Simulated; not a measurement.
## Molecular dynamics, with input and output: GaH$_{2}$SCl$_{3}$

System: GaH$_{2}$SCl$_{3}$.
Method: RKS r2SCAN, rpa/def2-SVP.

The geometry comes from this level: PBE0-D4/def2-TZVP.

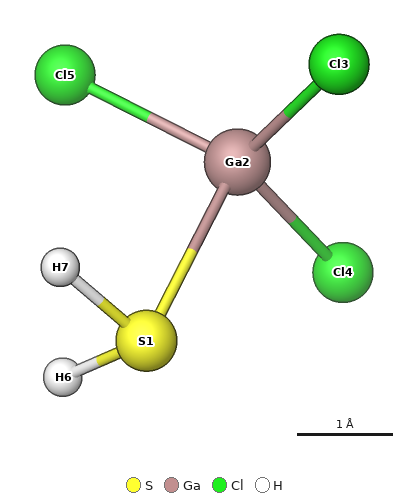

Fig. 1: The starting structure (ball-and-stick view, seen at a tilt; atoms are numbered from 1 in the order of the input). Sticks mark near contacts. Bond lengths as drawn: Cl–Ga 2.14 to 2.15 Å, Ga–S 2.52 Å and H–S 1.35 Å.

## The input
```yaml
crystal:
  periodic: [false, false, false]
  atoms:
    - {symbol: S, position_ang: [-0.850920, 0.768912, 1.065027]}
    - {symbol: Ga, position_ang: [0.401755, -0.825032, -0.429683]}
    - {symbol: Cl, position_ang: [1.715221, -1.684750, 1.030076]}
    - {symbol: Cl, position_ang: [-1.256993, -1.988027, -1.131822]}
    - {symbol: Cl, position_ang: [1.270583, 0.567083, -1.819344]}
    - {symbol: H, position_ang: [-1.394200, 1.464163, 0.049108]}
    - {symbol: H, position_ang: [0.175755, 1.629550, 1.191039]}
basis:
  gaussian: {orbitals: def2-SVP}
hamiltonian: {xc: {name: r2SCAN}}
correlation: {method: rpa}
md: {timestep: 1 fs, n_steps: 30, ensemble: nvt_langevin, temperature: 1000, initial_velocities: maxwell_boltzmann, friction: 0.01, seed: 581}
```

Machine: 4 threads of AMD EPYC, 31 GiB of memory available, shared host.

Command:
```bash
dft run in.yaml --threads 4 --pin off --events-out ev --progress --plain --max-ram 10444MiB
```

## Log
```
Error: forces are implemented only for Hartree–Fock and Kohn–Sham states of molecules, for MP2, coupled cluster and FCI on these and for active spaces without a correction or with SC-NEVPT2: ask for no forces
```

## What the run reported

```tsv
quantity	value
outcome	refused by the program
```

## Diagnosis

The program refused the input: “forces are implemented only for Hartree–Fock and Kohn–Sham states of molecules, for MP2, coupled cluster and FCI on these and for active spaces without a correction or with SC-NEVPT2: ask for no forces”

Timing: the run behind this (7 atoms in its input) lasted 0.05 s of wall time on 4 threads of AMD EPYC 7R43. The machine was shared with other jobs. The program was a development build.
